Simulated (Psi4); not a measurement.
**CN: field calculation**

The run: field calculation of CN, multiplicity 2, SMILES [C]#N. Method and program: CCSD/cc-pVDZ-DK, UHF, DKH2, in an applied electric field (Psi4 1.11).

The geometry comes from this level: PBE0-D4/def2-TZVP (4 decimals).

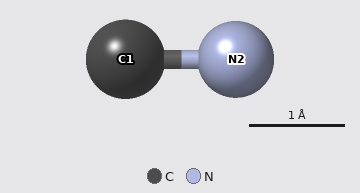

Fig. 1: The structure (ball-and-stick view, seen at a tilt; atoms are numbered from 1 in the order of the input). Bond lengths as drawn: C–N 1.16 Å.

### Input file (run.py)
```python
import psi4
from rdkit import Chem

psi4.set_memory(1600000000)
psi4.set_num_threads(1)
psi4.core.set_output_file('output.dat', False)

rd = Chem.SDMolSupplier('cn.sdf', removeHs=False, sanitize=False)[0]
xyz = rd.GetConformer().GetPositions()
atoms = '\n'.join(f'{a.GetSymbol()} {x:.4f} {y:.4f} {z:.4f}' for a, (x, y, z) in zip(rd.GetAtoms(), xyz))
mol = psi4.geometry('0 2\n' + atoms + '\nsymmetry c1\nno_reorient\nno_com')

psi4.set_options({
    'basis': 'cc-pVDZ-DK',
    'reference': 'uhf',
    'freeze_core': True,
    'cc_type': 'df',
    'scf_type': 'df',
    'perturb_h': True,
    'perturb_with': 'dipole',
    'perturb_dipole': [0.0, -0.005, 0.0],
    'qc_module': 'occ',
    'relativistic': 'dkh',
    'dkh_order': 2,
})

e_tot, wfn = psi4.energy("ccsd", return_wfn=True)
print(f'ccsd energy: {e_tot:.10f} Eh')
```

### File cn.sdf
```

     RDKit          3D

  2  1  0  0  0  0  0  0  0  0999 V2000
    0.4956   -0.1604    0.2552 C   0  0  0  0  0  1  0  0  0  0  0  0
   -0.4956    0.1604   -0.2552 N   0  0  0  0  0  1  0  0  0  0  0  0
  2  1  1  0
M  RAD  2   1   2   2   3
M  END
$$$$
```

Launched with:
```bash
python run.py
```

### What the program printed
```
Relativistic analytic gradients are not implemented yet, re-routing to finite differences.
    For method 'CCSD', SCF Algorithm Type (re)set to DISK_DF.

   => Loading Basis Set <=

    Name: CC-PVDZ-DK
    Role: ORBITAL
    Keyword: BASIS

         ---------------------------------------------------------
                                   SCF
                              UHF Reference
                        1 Threads,   1525 MiB Core
         ---------------------------------------------------------

  ==> Geometry <==

    Molecular point group: c1
    Full point group: C_inf_v

    Geometry (in Angstrom), charge = 0, multiplicity = 2:

       Center              X                  Y                   Z               Mass
    ------------   -----------------  -----------------  -----------------  -----------------
         C            0.495600000000    -0.160400000000     0.255200000000    12.000000000000
         N           -0.495600000000     0.160400000000    -0.255200000000    14.003074004430

  Running in c1 symmetry.

  Rotational constants: A = ************  B =      1.92672  C =      1.92672 [cm^-1]
  Rotational constants: A = ************  B =  57761.74082  C =  57761.74082 [MHz]
  Nuclear repulsion =   19.156226011955393

  Charge       = 0
  Multiplicity = 2
  Electrons    = 13
  Nalpha       = 7
  Nbeta        = 6

  ==> Algorithm <==

  SCF Algorithm Type is DISK_DF.
  DIIS enabled.
  MOM disabled.
  Fractional occupation disabled.
  Guess Type is SAD.
  Energy threshold   = 1.00e-08
  Density threshold  = 1.00e-08
  Integral threshold = 1.00e-12

  ==> Primary Basis <==

  Basis Set: CC-PVDZ-DK
    Blend: CC-PVDZ-DK
    Number of shells: 12
    Number of basis functions: 28
    Number of Cartesian functions: 30
    Spherical Harmonics?: true
    Max angular momentum: 2

   => Loading Basis Set <=

    Name: (CC-PVDZ-DK AUX)
    Role: JKFIT
    Keyword: DF_BASIS_SCF

   => Loading Basis Set <=

    Name: (CC-PVDZ-DK AUX)
    Role: DECON
    Keyword: BASIS_RELATIVISTIC

  ==> Integral Setup <==

  ==> DiskDFJK: Density-Fitted J/K Matrices <==

    J tasked:                  Yes
    K tasked:                  Yes
    wK tasked:                  No
    Integrals threads:           1
    Memory [MiB]:             1144
    Algorithm:                Core
    Integral Cache:           SAVE
    Schwarz Cutoff:          1E-12
    Fitting Condition:       1E-10

   => Auxiliary Basis Set <=

  Basis Set: (CC-PVDZ-DK AUX)
    Blend: DEF2-UNIVERSAL-JKFIT
    Number of shells: 50
    Number of basis functions: 152
    Number of Cartesian functions: 182
    Spherical Harmonics?: true
    Max angular momentum: 4

  Perturbing V by -0.005000 mu(y).
    Computing 2-order Douglas-Kroll-Hess integrals.
    Adding Douglas-Kroll-Hess corrections to the potential integrals.
  Minimum eigenvalue in the overlap matrix is 1.0492217561E-02.
  Reciprocal condition number of the overlap matrix is 3.3628021281E-03.
    Using symmetric orthogonalization.

  ==> Pre-Iterations <==

  SCF Guess: Superposition of Atomic Densities via on-the-fly atomic UHF (no occupation information).

   -------------------------
    Irrep   Nso     Nmo
   -------------------------
     A         28      28
   -------------------------
    Total      28      28
   -------------------------

  ==> Iterations <==

                           Total Energy        Delta E     RMS |[F,P]|

   @DF-UHF iter SAD:   -91.29625364764715   -9.12963e+01   0.00000e+00
   @DF-UHF iter   1:   -92.17485379857743   -8.78600e-01   1.26508e-02 DIIS/ADIIS
   @DF-UHF iter   2:   -92.17630556216585   -1.45176e-03   1.34903e-02 DIIS/ADIIS
   @DF-UHF iter   3:   -92.24070167696402   -6.43961e-02   1.41486e-03 DIIS/ADIIS
   @DF-UHF iter   4:   -92.24392120721626   -3.21953e-03   8.19279e-04 DIIS/ADIIS
   @DF-UHF iter   5:   -92.24559505784586   -1.67385e-03   7.76663e-04 DIIS/ADIIS
   @DF-UHF iter   6:   -92.24769524376023   -2.10019e-03   7.26128e-04 DIIS/ADIIS
   @DF-UHF iter   7:   -92.25120345800140   -3.50821e-03   6.17633e-04 DIIS/ADIIS
   @DF-UHF iter   8:   -92.25414189255970   -2.93843e-03   4.37440e-04 DIIS/ADIIS
   @DF-UHF iter   9:   -92.25528906928812   -1.14718e-03   3.30551e-04 DIIS/ADIIS
   @DF-UHF iter  10:   -92.25547241712928   -1.83348e-04   1.63162e-04 DIIS/ADIIS
   @DF-UHF iter  11:   -92.25564447629728   -1.72059e-04   4.04334e-05 DIIS
   @DF-UHF iter  12:   -92.25564699248416   -2.51619e-06   3.52182e-05 DIIS
   @DF-UHF iter  13:   -92.25564622013968    7.72344e-07   3.63558e-05 DIIS
   @DF-UHF iter  14:   -92.25565184647768   -5.62634e-06   2.01803e-06 DIIS
   @DF-UHF iter  15:   -92.25565184812338   -1.64570e-09   1.05062e-06 DIIS
   @DF-UHF iter  16:   -92.25565185182886   -3.70548e-09   4.28348e-07 DIIS
   @DF-UHF iter  17:   -92.25565185257908   -7.50219e-10   1.18029e-07 DIIS
   @DF-UHF iter  18:   -92.25565185262388   -4.48068e-11   3.69874e-08 DIIS
   @DF-UHF iter  19:   -92.25565185262693   -3.04112e-12   1.89248e-08 DIIS
   @DF-UHF iter  20:   -92.25565185262799   -1.06581e-12   9.77067e-09 DIIS
  Energy and wave function converged.

  ==> Post-Iterations <==

   @Spin Contamination Metric:   3.564065762E-01
   @S^2 Expected:                7.500000000E-01
   @S^2 Observed:                1.106406576E+00
   @S   Expected:                5.000000000E-01
   @S   Observed:                5.000000000E-01

    Orbital Energies [Eh]
    ---------------------

    Alpha Occupied:

       1A    -15.616697     2A    -11.363721     3A     -1.250353
       4A     -0.738133     5A     -0.565056     6A     -0.518921
       7A     -0.518885

    Alpha Virtual:

       8A      0.188049     9A      0.188062    10A      0.369592
      11A      0.617494    12A      0.618101    13A      0.645899
      14A      0.876073    15A      1.035746    16A      1.067886
      17A      1.067922    18A      1.277330    19A      1.277330
      20A      1.488721    21A      1.488721    22A      1.569608
      23A      2.200992    24A      2.200992    25A      2.262810
      26A      2.696147    27A      2.696155    28A      3.125039

    Beta Occupied:

       1A    -15.640601     2A    -11.309853     3A     -1.260343
       4A     -0.614632     5A     -0.533730     6A     -0.533689

    Beta Virtual:

       7A     -0.013836     8A      0.213356     9A      0.213402
      10A      0.397548    11A      0.703801    12A      0.703984
      13A      0.796288    14A      0.873734    15A      1.012178
      16A      1.012191    17A      1.110592    18A      1.356936
      19A      1.356936    20A      1.551479    21A      1.551481
      22A      1.566795    23A      2.134450    24A      2.134450
      25A      2.311424    26A      2.692904    27A      2.692911
      28A      3.125822

    Final Occupation by Irrep:
              A
    DOCC [     6 ]
    SOCC [     1 ]
    NA   [     7 ]
    NB   [     6 ]

  @DF-UHF Final Energy:   -92.25565185262799

   => Energetics <=

    Nuclear Repulsion Energy =             19.1562260119553933
    One-Electron Energy =                -162.3591404339239261
    Two-Electron Energy =                  50.9472625693405377
    Total Energy =                        -92.2556518526279916

  UHF NO Occupations:
  HONO-2 :    5  A 1.9074874
  HONO-1 :    6  A 1.9073977
  HONO-0 :    7  A 1.0000000
  LUNO+0 :    8  A 0.0926023
  LUNO+1 :    9  A 0.0925126
  LUNO+2 :   10  A 0.0013147
  LUNO+3 :   11  A 0.0003412

Computation Completed

Properties will be evaluated at   0.000000,   0.000000,   0.000000 [a0]

Properties computed using the SCF density matrix

 Multipole Moments:

 ------------------------------------------------------------------------------------
     Multipole            Electronic (a.u.)      Nuclear  (a.u.)        Total (a.u.)
 ------------------------------------------------------------------------------------

 L = 1.  Multiply by 2.5417464519 to convert [e a0] to [Debye]
 Dipole X            :          1.6344025           -0.9365483            0.6978542
 Dipole Y            :         -0.4876681            0.3031121           -0.1845560
 Dipole Z            :          0.8416051           -0.4822581            0.3593470
 Magnitude           :                                                    0.8063447

 ------------------------------------------------------------------------------------

	total time  =          0 seconds =       0.00 minutes
  Constructing Basis Sets for DFOCC...

   => Loading Basis Set <=

    Name: (CC-PVDZ-DK AUX)
    Role: JKFIT
    Keyword: DF_BASIS_SCF

   => Loading Basis Set <=

    Name: (CC-PVDZ-DK AUX)
    Role: RIFIT
    Keyword: DF_BASIS_CC

  Module DFOCC Options:
  ----------------------------------------------------------------------------
  ACTIVE                        => (empty)
  BASIS_RELATIVISTIC            => (empty)
  BENCH                         => (empty)
  CC_DIIS_MAX_VECS              => (empty)
  CC_DIIS_MIN_VECS              => (empty)
  CC_LAMBDA                     => (empty)
  CC_MAXITER                    => (empty)
  CC_TYPE                       => DF              !
  CHOLESKY                      => FALSE           !
  CHOLESKY_TOLERANCE            => (empty)
  CI_TYPE                       => (empty)
  COMPUT_S2                     => (empty)
  CUBEPROP_BASIS_FUNCTIONS      => (empty)
  CUBEPROP_FILEPATH             => (empty)
  CUBEPROP_ISOCONTOUR_THRESHOLD => (empty)
  CUBEPROP_ORBITALS             => (empty)
  CUBEPROP_TASKS                => (empty)
  CUBIC_BASIS_TOLERANCE         => (empty)
  CUBIC_BLOCK_MAX_POINTS        => (empty)
  CUBIC_GRID_OVERAGE            => (empty)
  CUBIC_GRID_SPACING            => (empty)
  CUTOFF                        => (empty)
  DDX                           => (empty)
  DEBUG                         => (empty)
  DERTYPE                       => (empty)
  DF_BASIS_CC                   => (empty)
  DIE_IF_NOT_CONVERGED          => (empty)
  DKH_ORDER                     => 2               !
  DOCC                          => (empty)
  DO_DIIS                       => (empty)
  DO_LEVEL_SHIFT                => (empty)
  DO_SCS                        => FALSE           !
  DO_SOS                        => FALSE           !
  E3_SCALE                      => (empty)
  EKT_IP                        => (empty)
  EXTERNAL_POTENTIAL_SYMMETRY   => (empty)
  E_CONVERGENCE                 => 1e-06           !
  FREEZE_CORE                   => 1               !
  FREEZE_CORE_POLICY            => (empty)
  FROZEN_DOCC                   => (empty)
  FROZEN_UOCC                   => (empty)
  HESS_TYPE                     => (empty)
  INTEGRAL_CUTOFF               => (empty)
  INTEGRAL_PACKAGE              => (empty)
  LEVEL_SHIFT                   => (empty)
  LINEQ_SOLVER                  => (empty)
  LITERAL_CFOUR                 => (empty)
  LS_THC_BASIS_TOLERANCE        => (empty)
  LS_THC_DF                     => (empty)
  LS_THC_PRUNING_SCHEME         => (empty)
  LS_THC_RADIAL_POINTS          => (empty)
  LS_THC_SPHERICAL_POINTS       => (empty)
  LS_THC_S_EPSILON              => (empty)
  LS_THC_WEIGHTS_TOLERANCE      => (empty)
  MAT_NUM_COLUMN_PRINT          => (empty)
  MAX_MOGRAD_CONVERGENCE        => (empty)
  MAX_RADIAL_MOMENT             => (empty)
  MBIS_D_CONVERGENCE            => (empty)
  MBIS_MAXITER                  => (empty)
  MBIS_PRUNING_SCHEME           => (empty)
  MBIS_RADIAL_POINTS            => (empty)
  MBIS_SPHERICAL_POINTS         => (empty)
  MOLDEN_WITH_VIRTUAL           => (empty)
  MOLDEN_WRITE                  => (empty)
  MO_DIIS_NUM_VECS              => (empty)
  MO_MAXITER                    => (empty)
  MO_STEP_MAX                   => (empty)
  MP2_AMP_TYPE                  => (empty)
  MP2_OS_SCALE                  => (empty)
  MP2_SOS_SCALE                 => (empty)
  MP2_SOS_SCALE2                => (empty)
  MP2_SS_SCALE                  => (empty)
  MP2_TYPE                      => (empty)
  MP_TYPE                       => (empty)
  NAT_ORBS                      => FALSE           !
  NUM_FROZEN_DOCC               => (empty)
  NUM_FROZEN_UOCC               => (empty)
  NUM_GPUS                      => (empty)
  OCC_ORBS_PRINT                => (empty)
  OEPROP                        => (empty)
  OO_SCALE                      => (empty)
  OPT_METHOD                    => (empty)
  ORBITAL_OPTIMIZER_PACKAGE     => (empty)
  ORB_OPT                       => FALSE           !
  ORB_RESP_SOLVER               => (empty)
  ORTH_TYPE                     => (empty)
  PARENT_SYMMETRY               => (empty)
  PCG_BETA_TYPE                 => (empty)
  PCG_CONVERGENCE               => (empty)
  PCG_MAXITER                   => (empty)
  PCM                           => (empty)
  PE                            => (empty)
  PPL_TYPE                      => (empty)
  PRINT                         => (empty)
  PRINT_NOONS                   => (empty)
  PROPERTIES                    => (empty)
  PROPERTIES_ORIGIN             => (empty)
  PUREAM                        => (empty)
  QCHF                          => (empty)
  QC_MODULE                     => OCC             !
  RAS1                          => (empty)
  RAS2                          => (empty)
  RAS3                          => (empty)
  RAS4                          => (empty)
  READ_SCF_3INDEX               => (empty)
  REGULARIZATION                => (empty)
  REG_PARAM                     => (empty)
  RELATIVISTIC                  => DKH             !
  REMP_A                        => (empty)
  RESTRICTED_DOCC               => (empty)
  RESTRICTED_UOCC               => (empty)
  RMS_MOGRAD_CONVERGENCE        => (empty)
  R_CONVERGENCE                 => (empty)
  SCF_TYPE                      => DISK_DF         !
  SCREENING                     => (empty)
  SCS_TYPE                      => (empty)
  SOCC                          => (empty)
  SOS_TYPE                      => (empty)
  TRIPLES_IABC_TYPE             => (empty)
  WFN                           => (empty)
  WFN_TYPE                      => DF-CCSD         !
  WRITER_FILE_LABEL             => (empty)
  ZORA_BASIS_TOLERANCE          => (empty)
  ZORA_NR_DEBUG                 => (empty)
  ZORA_PRUNING_SCHEME           => (empty)
  ZORA_RADIAL_POINTS            => (empty)
  ZORA_SPHERICAL_POINTS         => (empty)

	For this residual convergence, default PCG convergence is:     1.00e-07
	For this energy convergence, default residual convergence is:     3.16e-07

 ==============================================================================
 ==============================================================================
 ==============================================================================

                       DF-CCSD

 ==============================================================================
 ==============================================================================
 ==============================================================================

	MO spaces...

	 FC   AOCC   BOCC  AVIR   BVIR   FV
	------------------------------------------
	  2     5     4    21     22     0

	Number of basis functions in the DF-CC basis: 282

	Minimum required memory for amplitudes:      0.25 MB

	Computing DF-MP2 energy ...
	=======================================================================
	Nuclear Repulsion Energy (a.u.)    :    19.15622601195539
	DF-HF Energy (a.u.)                :   -92.25565185262799
	REF Energy (a.u.)                  :   -92.25565185262799
	Alpha-Alpha Contribution (a.u.)    :    -0.03493837266838
	Alpha-Beta Contribution (a.u.)     :    -0.16034622120782
	Beta-Beta Contribution (a.u.)      :    -0.02932298949169
	Scaled_SS Correlation Energy (a.u.):    -0.02142045405336
	Scaled_OS Correlation Energy (a.u.):    -0.19241546544938
	DF-SCS-MP2 Total Energy (a.u.)     :   -92.46948777213072
	DF-SOS-MP2 Total Energy (a.u.)     :   -92.46410194019815
	DF-SCS(N)-MP2 Total Energy (a.u.)  :   -92.36875185002972
	DF-MP2 Correlation Energy (a.u.)   :    -0.22460758336789
	DF-MP2 Total Energy (a.u.)         :   -92.48025943599588
	=======================================================================

 ==============================================================================
 ================ Performing DF-CCSD iterations... ============================
 ==============================================================================

  Iter       E_corr                  DE                 T2 RMS        T1 RMS
  ----   ----------------      ----------------       ----------    ----------
   1      -0.2284161235         -0.0038085402         4.16e-04      8.21e-03
   2      -0.2445480514         -0.0161319279         4.53e-04      1.81e-03
   3      -0.2571854969         -0.0126374455         4.95e-04      3.02e-03
   4      -0.2572631100         -0.0000776132         1.01e-04      1.55e-03
   5      -0.2626079060         -0.0053447959         2.55e-04      4.66e-03
   6      -0.2633904888         -0.0007825828         1.01e-04      3.21e-03
   7      -0.2635520726         -0.0001615838         8.87e-05      2.77e-03
   8      -0.2634866435          0.0000654291         5.72e-05      1.87e-03
   9      -0.2634903560         -0.0000037125         3.89e-05      1.21e-03
  10      -0.2636200886         -0.0001297326         5.91e-05      1.07e-03
  11      -0.2636179048          0.0000021837         2.79e-05      8.00e-04
  12      -0.2635605876          0.0000573172         1.11e-05      5.49e-04
  13      -0.2632884870          0.0002721006         1.23e-05      2.74e-04
  14      -0.2632226011          0.0000658859         1.17e-05      3.33e-05
  15      -0.2631962472          0.0000263540         6.69e-06      5.07e-05
  16      -0.2632313859         -0.0000351387         4.38e-06      6.03e-05
  17      -0.2632677150         -0.0000363291         3.79e-06      4.11e-05
  18      -0.2632920684         -0.0000243534         2.93e-06      1.71e-05
  19      -0.2633032252         -0.0000111568         1.22e-06      3.04e-06
  20      -0.2633066811         -0.0000034559         1.05e-06      6.43e-06
  21      -0.2633119556         -0.0000052745         6.43e-07      9.72e-06
  22      -0.2633100796          0.0000018759         1.93e-06      4.25e-05
  23      -0.2633162134         -0.0000061338         1.53e-06      1.38e-05
  24      -0.2633132523          0.0000029611         1.23e-06      2.52e-05
  25      -0.2633141415         -0.0000008891         2.93e-07      2.15e-05
  26      -0.2633147756         -0.0000006342         8.77e-07      3.17e-05
  27      -0.2633147780         -0.0000000024         3.38e-07      1.41e-05
  28      -0.2633156443         -0.0000008663         6.35e-07      1.13e-05
  29      -0.2633135569          0.0000020874         2.41e-07      6.87e-06
  30      -0.2633131519          0.0000004050         1.75e-07      6.75e-06
  31      -0.2633120360          0.0000011159         1.38e-07      2.46e-06
  32      -0.2633122886         -0.0000002526         7.43e-08      7.41e-07
  33      -0.2633119388          0.0000003498         7.54e-08      1.18e-06
  34      -0.2633121630         -0.0000002242         3.76e-08      9.38e-07
  35      -0.2633122162         -0.0000000531         1.81e-08      5.13e-07
  36      -0.2633127163         -0.0000005001         3.54e-08      8.72e-07
  37      -0.2633126844          0.0000000319         8.29e-09      2.65e-07

 ==============================================================================
 ===================== DF-CCSD ITERATIONS ARE CONVERGED =======================
 ==============================================================================

	T1 diagnostic reference value:     0.02000000000000
	T1 diagnostic                :     0.06747425848789

	=======================================================================
	================ CCSD FINAL RESULTS ===================================
	=======================================================================
	Nuclear Repulsion Energy (a.u.)    :    19.15622601195539
	SCF Energy (a.u.)                  :   -92.25565185262799
	REF Energy (a.u.)                  :   -92.25565185262799
	DF-CCSD Correlation Energy (a.u.)  :    -0.26331268442723
	DF-CCSD Total Energy (a.u.)        :   -92.51896453705523
	=======================================================================

	total time  =          2 seconds =       0.03 minutes
```

### Standard output
```
ccsd energy: -92.5189645371 Eh
```

### Results in brief

```json
{"quantity": "outcome", "value": "converged"}
{"quantity": "total energy", "value": "−92.518965 hartree"}
{"quantity": "SCF energy", "value": "−92.255652 hartree"}
{"quantity": "MP2 energy", "value": "−92.480259 hartree"}
{"quantity": "CCSD energy", "value": "−92.518965 hartree"}
{"quantity": "correlation energy", "value": "−0.263313 hartree"}
{"quantity": "basis functions", "value": "28"}
{"quantity": "⟨S²⟩", "value": "1.106"}
{"quantity": "hardware", "value": "1 thread of INTEL XEON PLATINUM @ 2.30GHz (Emerald Rapids), 24 GiB of memory available, shared host"}
{"quantity": "wall time", "value": "2.8 s"}
{"quantity": "peak memory", "value": "0.25 GiB"}
```

### Remarks

The record of the run, not the program, notes: spin contaminated. ⟨S²⟩ is 1.11 against 0.75 for a pure state: the solution is spin-contaminated.
